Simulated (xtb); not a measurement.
## Geometry relaxation of CH5FOSi (part 1 of 5)

- system: CH5FOSi, SMILES CO[SiH2]F
- method: GFN1-xTB (xtb 6.7.1)

The geometry comes from this level: PBE0-D4/def2-TZVP.

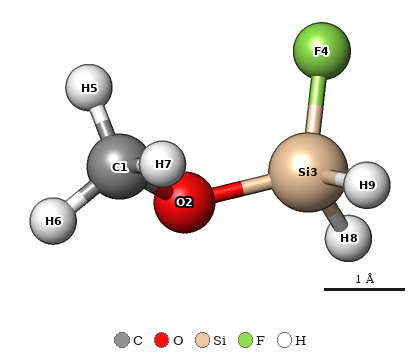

Figure 1. The structure as given in the input (ball-and-stick view, seen at a tilt; atoms are numbered from 1 in the order of the input). Bond lengths as drawn: C–H 1.09 to 1.10 Å, C–O 1.41 Å, F–Si 1.60 Å, H–Si 1.47 to 1.48 Å and O–Si 1.62 Å.

Key numbers

- outcome: converged
- electrons treated: 26
- total energy: −16.681536 hartree
- dispersion energy: −0.002069 hartree
- basis functions: 32
- HOMO: −11.92 eV
- LUMO: −4.09 eV
- zero-point energy: 0.060902 hartree
- dipole moment: 2.62 D
- wavenumbers, lowest and highest: 53 and 3030 cm⁻¹
- hardware: 1 thread of Intel Xeon @ 2.50GHz (Skylake/Cascade Lake), 128 GiB of memory available, shared host
- wall time: 0.86 s
- peak memory: 0.069 GiB

Input file (mol.xyz)
```
9
start
C     -0.28020     1.15070    -0.68840
O     -0.74360    -0.06420    -0.13800
Si     0.16890    -1.12770     0.67990
F      1.20200    -1.86520    -0.29010
H      0.18960     0.97900    -1.66080
H     -1.13590     1.81360    -0.82300
H      0.44340     1.64350    -0.02900
H     -0.74820    -2.14170     1.23190
H      0.99240    -0.43420     1.70030
```

File xtb.inp
```
$chrg 0
$spin 0
$end
```

Run as:
```bash
xtb mol.xyz --input xtb.inp --gfn 1 --ohess vtight --parallel 1 | tee out.txt
```

Log
```
* xtb version 6.7.1
   ID    Z sym.   atoms
    1    6 C      1
    2    8 O      2
    3   14 Si     3
    4    9 F      4
    5    1 H      5-9

           -------------------------------------------------
          |                Calculation Setup                |
           -------------------------------------------------

          program call               : xtb mol.xyz --input xtb.inp --gfn 1 --ohess vtight --parallel 1
          coordinate file            : mol.xyz
          omp threads                :                     1

           -------------------------------------------------
          |                 G F N 1 - x T B                 |
           -------------------------------------------------

      * Hamiltonian:
        H0-scaling (s, p, d)           1.850000    2.250000    2.000000
        zeta-weighting                 0.000000
      * Dispersion:
        s8                             2.400000
        a1                             0.630000
        a2                             5.000000
        s9                             0.000000
      * Repulsion:
        kExp                           1.500000
        rExp                           1.000000
      * Coulomb:
        alpha                          2.000000
        third order                    atomic
        anisotropic                    false
      * Halogen bond correction:
        rad-scale                      1.300000
        damping                        0.440000

          ...................................................
          :                      SETUP                      :
          :.................................................:
          :  # basis functions                  32          :
          :  # atomic orbitals                  31          :
          :  # shells                           19          :
          :  # electrons                        26          :
          :  # halogen bonds                     0          :
          :  max. iterations                   250          :
          :  Hamiltonian                  GFN1-xTB          :
          :  restarted?                      false          :
          :  GBSA solvation                  false          :
          :  PC potential                    false          :
          :  electronic temp.          300.0000000     K    :
          :  accuracy                    1.0000000          :
          :  -> integral cutoff          0.2500000E+02      :
          :  -> integral neglect         0.1000000E-07      :
          :  -> SCF convergence          0.1000000E-05 Eh   :
          :  -> wf. convergence          0.2000000E-04 e    :
          :  Broyden damping             0.4000000          :
          :  net charge                          0          :
          :  unpaired electrons                  0          :
          ...................................................

 iter      E             dE          RMSdq      gap      omega  full diag
   1    -16.7360046 -0.167360E+02  0.709E+00    8.42       0.0  T
   2    -16.7618686 -0.258640E-01  0.409E+00    7.95       1.0  T
   3    -16.7626174 -0.748818E-03  0.761E-01    7.64       1.0  T
   4    -16.7634002 -0.782811E-03  0.129E-01    7.79       1.0  T
   5    -16.7635336 -0.133367E-03  0.547E-02    7.76       1.0  T
   6    -16.7635515 -0.179048E-04  0.177E-02    7.77       1.9  T
   7    -16.7635517 -0.221881E-06  0.292E-03    7.77      11.4  T
   8    -16.7635518 -0.225609E-07  0.250E-04    7.77     133.3  T
   9    -16.7635518 -0.316032E-09  0.726E-05    7.77     459.0  T
  10    -16.7635518 -0.204778E-10  0.605E-06    7.77    5509.8  T

   *** convergence criteria satisfied after 10 iterations ***

         #    Occupation            Energy/Eh            Energy/eV
      -------------------------------------------------------------
         1        2.0000           -0.8271033             -22.5066
       ...           ...                  ...                  ...
         7        2.0000           -0.5583475             -15.1934
         8        2.0000           -0.5382003             -14.6452
         9        2.0000           -0.5347852             -14.5522
        10        2.0000           -0.5105882             -13.8938
        11        2.0000           -0.4812136             -13.0945
        12        2.0000           -0.4789227             -13.0321
        13        2.0000           -0.4496963             -12.2369 (HOMO)
        14                         -0.1640920              -4.4652 (LUMO)
        15                         -0.1402756              -3.8171
        16                         -0.1316881              -3.5834
        17                         -0.0804463              -2.1891
        18                         -0.0765204              -2.0822
       ...                                ...                  ...
        31                          1.2927469              35.1774
      -------------------------------------------------------------
                  HL-Gap            0.2856043 Eh            7.7717 eV
             Fermi-level           -0.3068941 Eh           -8.3510 eV

 SCC (total)                   0 d,  0 h,  0 min,  0.009 sec
 SCC setup                      ...        0 min,  0.000 sec (  1.007%)
 Dispersion                     ...        0 min,  0.000 sec (  0.400%)
 classical contributions        ...        0 min,  0.000 sec (  0.199%)
 integral evaluation            ...        0 min,  0.002 sec ( 24.540%)
 iterations                     ...        0 min,  0.003 sec ( 29.798%)
 molecular gradient             ...        0 min,  0.004 sec ( 42.182%)
 printout                       ...        0 min,  0.000 sec (  1.753%)

         :::::::::::::::::::::::::::::::::::::::::::::::::::::
         ::                     SUMMARY                     ::
         :::::::::::::::::::::::::::::::::::::::::::::::::::::
         :: total energy             -16.664378752245 Eh    ::
         :: gradient norm              0.036777560183 Eh/a0 ::
         :: HOMO-LUMO gap              7.771688957927 eV    ::
         ::.................................................::
         :: SCC energy               -16.763551760762 Eh    ::
         :: -> electrostatic           0.044571078777 Eh    ::
         :: repulsion energy           0.101341803356 Eh    ::
         :: dispersion energy         -0.002168794839 Eh    ::
         :: halogen bond corr.         0.000000000000 Eh    ::
         :: add. restraining           0.000000000000 Eh    ::
         :: total charge               0.000000000000 e     ::
         :::::::::::::::::::::::::::::::::::::::::::::::::::::

      -----------------------------------------------------------
     |                   =====================                   |
     |                        A N C O P T                        |
     |                   =====================                   |
     |               Approximate Normal Coordinate               |
     |                Rational Function Optimizer                |
      -----------------------------------------------------------
      -----------------------------------------------------------
     |                   =====================                   |
     |                        A N C O P T                        |
     |                   =====================                   |
     |               Approximate Normal Coordinate               |
     |                Rational Function Optimizer                |
      -----------------------------------------------------------

          ...................................................
          :                      SETUP                      :
          :.................................................:
          :   optimization level         verytight          :
          :   max. optcycles                   200          :
          :   ANC micro-cycles                  20          :
          :   degrees of freedom                21          :
          :.................................................:
          :   RF solver                   davidson          :
          :   write xtbopt.log                true          :
          :   linear?                        false          :
          :   energy convergence         0.1000000E-06 Eh   :
          :   grad. convergence          0.2000000E-03 Eh/α :
          :   maxmium RF displ.          1.0000000          :
          :   Hlow (freq-cutoff)         0.1000000E-01      :
          :   Hmax (freq-cutoff)         5.0000000          :
          :   S6 in model hess.         20.0000000          :
          ...................................................

generating ANC from exact Hessian ...
Using Lindh-Hessian (1995)
 Shifting diagonal of input Hessian by    4.7460961868229920E-003
 Lowest  eigenvalues of input Hessian
    0.000000    0.000000    0.000000    0.000000    0.000000    0.000000
    0.010000    0.019381    0.022967    0.031677    0.047853    0.061627
    0.075700    0.087834    0.118931    0.126975    0.143731    0.206146
 Highest eigenvalues
    0.656910    1.108556    1.125505    1.216585    1.593602    1.970704

........................................................................
.............................. CYCLE    1 ..............................
........................................................................

 iter      E             dE          RMSdq      gap      omega  full diag
   1    -16.7635518 -0.167636E+02  0.251E-06    7.77       0.0  T
   2    -16.7635518 -0.284217E-13  0.803E-07    7.77   41493.4  T
   3    -16.7635518 -0.248690E-13  0.308E-07    7.77  100000.0  T
     SCC iter.                  ...        0 min,  0.001 sec
     gradient                   ...        0 min,  0.004 sec
 * total energy  :   -16.6643788 Eh     change       -0.1598721E-12 Eh
   gradient norm :     0.0367772 Eh/α   predicted     0.0000000E+00 (-100.00%)
   displ. norm   :     0.2573507 α      lambda       -0.5029377E-02
   maximum displ.:     0.1461303 α      in ANC's #2, #3, #4, ...

........................................................................
.............................. CYCLE    2 ..............................
........................................................................

 iter      E             dE          RMSdq      gap      omega  full diag
   1    -16.7699962 -0.167700E+02  0.463E-02    7.76       0.0  T
   2    -16.7700030 -0.680113E-05  0.184E-02    7.77       1.8  T
   3    -16.7700034 -0.460856E-06  0.866E-03    7.78       3.8  T
   4    -16.7700037 -0.217841E-06  0.304E-03    7.78      11.0  T
   5    -16.7700037 -0.191042E-07  0.576E-04    7.78      57.9  T
   6    -16.7700037 -0.848281E-10  0.126E-04    7.78     264.0  T
   7    -16.7700037 -0.199414E-10  0.116E-05    7.78    2881.4  T
     SCC iter.                  ...        0 min,  0.002 sec
     gradient                   ...        0 min,  0.004 sec
 * total energy  :   -16.6683861 Eh     change       -0.4007320E-02 Eh
   gradient norm :     0.0213089 Eh/α   predicted    -0.2681234E-02 ( -33.09%)
   displ. norm   :     0.4978329 α      lambda       -0.5588247E-02
   maximum displ.:     0.3184562 α      in ANC's #2, #3, #5, ...

........................................................................
.............................. CYCLE    3 ..............................
........................................................................

 iter      E             dE          RMSdq      gap      omega  full diag
   1    -16.7763560 -0.167764E+02  0.601E-02    7.77       0.0  T
   2    -16.7763750 -0.190566E-04  0.277E-02    7.79       1.2  T
   3    -16.7763774 -0.244038E-05  0.166E-02    7.78       2.0  T
   4    -16.7763780 -0.516603E-06  0.447E-03    7.78       7.5  T
   5    -16.7763780 -0.249218E-07  0.368E-04    7.78      90.7  T
   6    -16.7763780 -0.545310E-09  0.126E-04    7.78     263.7  T
   7    -16.7763780 -0.500329E-10  0.334E-05    7.78     997.9  T
     SCC iter.                  ...        0 min,  0.002 sec
     gradient                   ...        0 min,  0.004 sec
 * total energy  :   -16.6723132 Eh     change       -0.3927147E-02 Eh
   gradient norm :     0.0268629 Eh/α   predicted    -0.3486601E-02 ( -11.22%)
   displ. norm   :     0.4621579 α      lambda       -0.3153957E-02
   maximum displ.:     0.3141123 α      in ANC's #2, #3, #4, ...

........................................................................
.............................. CYCLE    4 ..............................
........................................................................

 iter      E             dE          RMSdq      gap      omega  full diag
   1    -16.7763903 -0.167764E+02  0.667E-02    7.76       0.0  T
   2    -16.7764086 -0.182975E-04  0.335E-02    7.77       1.0  T
   3    -16.7764112 -0.253436E-05  0.147E-02    7.77       2.3  T
   4    -16.7764121 -0.945681E-06  0.268E-03    7.77      12.4  T
   5    -16.7764121 -0.814219E-08  0.604E-04    7.77      55.2  T
   6    -16.7764121 -0.472955E-09  0.111E-04    7.77     299.3  T
   7    -16.7764121 -0.180727E-10  0.232E-05    7.77    1438.2  T
     SCC iter.                  ...        0 min,  0.002 sec
     gradient                   ...        0 min,  0.004 sec
 * total energy  :   -16.6747182 Eh     change       -0.2405029E-02 Eh
   gradient norm :     0.0333542 Eh/α   predicted    -0.1913804E-02 ( -20.42%)
   displ. norm   :     0.4242321 α      lambda       -0.3184351E-02
   maximum displ.:     0.2810721 α      in ANC's #2, #3, #15, ...

........................................................................
.............................. CYCLE    5 ..............................
........................................................................

 iter      E             dE          RMSdq      gap      omega  full diag
   1    -16.7776417 -0.167776E+02  0.738E-02    7.78       0.0  T
   2    -16.7776654 -0.236569E-04  0.379E-02    7.79       1.0  T
   3    -16.7776684 -0.303831E-05  0.168E-02    7.78       2.0  T
   4    -16.7776695 -0.107185E-05  0.257E-03    7.78      13.0  T
   5    -16.7776695 -0.281362E-08  0.117E-03    7.78      28.6  T
   6    -16.7776695 -0.120839E-08  0.114E-04    7.78     292.3  T
   7    -16.7776695 -0.322125E-10  0.400E-05    7.78     833.4  T
     SCC iter.                  ...        0 min,  0.002 sec
     gradient                   ...        0 min,  0.004 sec
 * total energy  :   -16.6771254 Eh     change       -0.2407167E-02 Eh
   gradient norm :     0.0291393 Eh/α   predicted    -0.1878725E-02 ( -21.95%)
   displ. norm   :     0.3226597 α      lambda       -0.3211499E-02
   maximum displ.:     0.2023908 α      in ANC's #3, #2, #15, ...

........................................................................
.............................. CYCLE    6 ..............................
........................................................................
```
